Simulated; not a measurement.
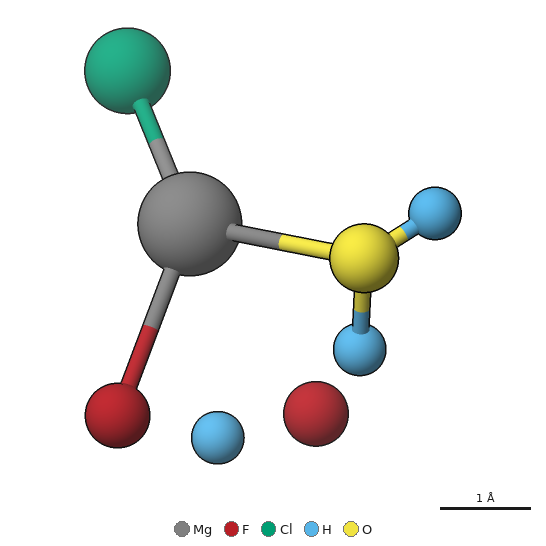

Starting geometry of the run.

Input:

```yaml
crystal:
  periodic: [false, false, false]
  atoms:
    - {symbol: Mg, position_ang: [-0.057904, -0.984467, -0.724817]}
    - {symbol: F, position_ang: [2.074934, -0.445511, 0.094130]}
    - {symbol: Cl, position_ang: [-0.874803, -2.078332, -2.440860]}
    - {symbol: H, position_ang: [-0.259128, 0.969110, 0.718933]}
    - {symbol: O, position_ang: [-1.063030, 0.105908, 1.183269]}
    - {symbol: H, position_ang: [1.527510, 0.615743, 0.138482]}
    - {symbol: F, position_ang: [0.609301, 1.373805, -0.017237]}
    - {symbol: H, position_ang: [-1.956980, 0.443844, 1.048000]}
basis:
  gaussian: {orbitals: def2-SVP}
hamiltonian: {xc: pbe0, dispersion: d4}
saddle:
  f_tol: 0.04
  max_steps: 70
  order_check: false
  mode_guess:
    - [-1.3245, 0.2216, 0.4407]
    - [0.4505, 1.1177, 0.3860]
    - [0.0000, 0.0000, 0.0000]
    - [1.3529, 1.0159, -0.9756]
    - [-0.2182, -1.1321, -0.4233]
    - [1.2228, -1.5194, 0.0926]
    - [-1.4834, 0.2963, 0.4796]
    - [0.0000, 0.0000, 0.0000]
```

What the program printed (its end):

```
899 factors; integrals over basis functions are off by at most 7.4e-4 eV
mean field -25474.30178385 eV, -936.1633234547 hartree, gradient 2.8e-6 eV, S^2 0.000000; 0 other end points of the search recorded, 0 dependent functions left out
the calculation of the forces begins
reference -25474.30182455 eV, -936.1633249501 hartree; 29, 29 occupied and 64, 64 virtual orbitals, 899 factors
these checks for a lower state are left out or cut short: stability, starts, cluster_reference, orbital_swaps, neighbouring_geometries, increment
899 factors; integrals over basis functions are off by at most 7.6e-4 eV
mean field -25474.29948518 eV, -936.1632389802 hartree, gradient 2.3e-6 eV, S^2 0.000000; 0 other end points of the search recorded, 0 dependent functions left out
the calculation of the forces begins
reference -25474.29952580 eV, -936.1632404726 hartree; 29, 29 occupied and 64, 64 virtual orbitals, 899 factors
saddle step  69: F+E_penalty+E_count = -25474.37166319 eV  max|allowed force component| = 4.460e-1 eV/Å  curvature = -0.8628 eV/Å²  mode residual = 7.73e-1 eV/Å²  Δτ_max = 0.2000 Å  (1 rotations, 3 force calls, 58 SCF iters)  cluster: 3 rotations left out, max|force component along them| = 5.856e-8 eV/Å
these checks for a lower state are left out or cut short: starts, cluster_reference, orbital_swaps, neighbouring_geometries, increment
899 factors; integrals over basis functions are off by at most 7.3e-4 eV
mean field -25474.29366138 eV, -936.1630249595 hartree, gradient 9.7e-6 eV, S^2 0.000000; 0 other end points of the search recorded, 0 dependent functions left out
the calculation of the forces begins
reference -25474.29370203 eV, -936.1630264533 hartree; 29, 29 occupied and 64, 64 virtual orbitals, 899 factors
these checks for a lower state are left out or cut short: stability, starts, cluster_reference, orbital_swaps, neighbouring_geometries, increment
899 factors; integrals over basis functions are off by at most 7.3e-4 eV
mean field -25474.28740356 eV, -936.1627949887 hartree, gradient 2.8e-6 eV, S^2 0.000000; 0 other end points of the search recorded, 0 dependent functions left out
the calculation of the forces begins
reference -25474.28744423 eV, -936.1627964831 hartree; 29, 29 occupied and 64, 64 virtual orbitals, 899 factors
these checks for a lower state are left out or cut short: stability, starts, cluster_reference, orbital_swaps, neighbouring_geometries, increment
899 factors; integrals over basis functions are off by at most 7.2e-4 eV
mean field -25474.28732053 eV, -936.1627919375 hartree, gradient 1.8e-6 eV, S^2 0.000000; 0 other end points of the search recorded, 0 dependent functions left out
the calculation of the forces begins
reference -25474.28736130 eV, -936.1627934357 hartree; 29, 29 occupied and 64, 64 virtual orbitals, 899 factors
saddle step  70: F+E_penalty+E_count = -25474.35722196 eV  max|allowed force component| = 6.154e-1 eV/Å  curvature = -0.8903 eV/Å²  mode residual = 7.23e-1 eV/Å²  Δτ_max = 0.2000 Å  (1 rotations, 3 force calls, 58 SCF iters)  cluster: 3 rotations left out, max|force component along them| = 5.574e-8 eV/Å
Error: the saddle search did not converge after 70 steps: max|allowed force component| = 6.15e-1 eV/Å (threshold 4.0e-2). At the last step the curvature along the mode is -0.890 eV/Å² (extrapolated from the last rotation, not read by a force call), negative, as on the way to a saddle point. To go on, set a larger `saddle.max_steps` (a set value also replaces the default of 250 for a search that goes on from a second negative curvature), or search again from the last step's geometry and mode. From 4 of its steps this search moved with no negative curvature along its mode to follow. A search started from a geometry of this one does not count those moves and, where it converges, warns only of its own. Where this run's directory can be resumed (`checkpoint.write`), a resume goes on for up to `saddle.max_steps` more
F+E_penalty+E_count at the last step = -25474.35722196 eV
to start another search from the last step: its geometry and its mode (saddle.mode_guess, Cartesian):
  atoms:
    - { symbol: Mg, position_ang: [-4.24881175, -0.35903273, -1.58376065] }
    - { symbol: F, position_ang: [11.86108069, -1.12597659, 2.55724065] }
    - { symbol: Cl, position_ang: [-4.69065594, -1.73179873, -3.26172463] }
    - { symbol: H, position_ang: [-3.79476616, 1.70137585, -0.46422399] }
    - { symbol: O, position_ang: [-4.09135708, 0.30657462, 0.11111187] }
    - { symbol: H, position_ang: [12.74744106, -1.12637677, 2.81662146] }
    - { symbol: F, position_ang: [-3.60982061, 2.26941890, -1.21667289] }
    - { symbol: H, position_ang: [-4.17321021, 0.06591545, 1.04130818] }
  mode_guess:
    - [-0.27964302, -0.48441665, 0.07320099]
    - [0.22112722, -0.00840343, 0.06036250]
    - [-0.16914409, -0.19769679, -0.14597920]
    - [-0.00143948, 0.18952912, -0.07172365]
    - [-0.04034855, -0.06543242, -0.14717355]
    - [0.22406683, -0.02995380, 0.06348110]
    - [0.00115805, 0.56616499, 0.28253672]
    - [0.04422305, 0.03020899, -0.11470490]
```

The run did not converge.

Timing: the run behind this (8 atoms in its input) lasted 2.5 min of wall time on 4 threads (processor not recorded). The program was a development build.
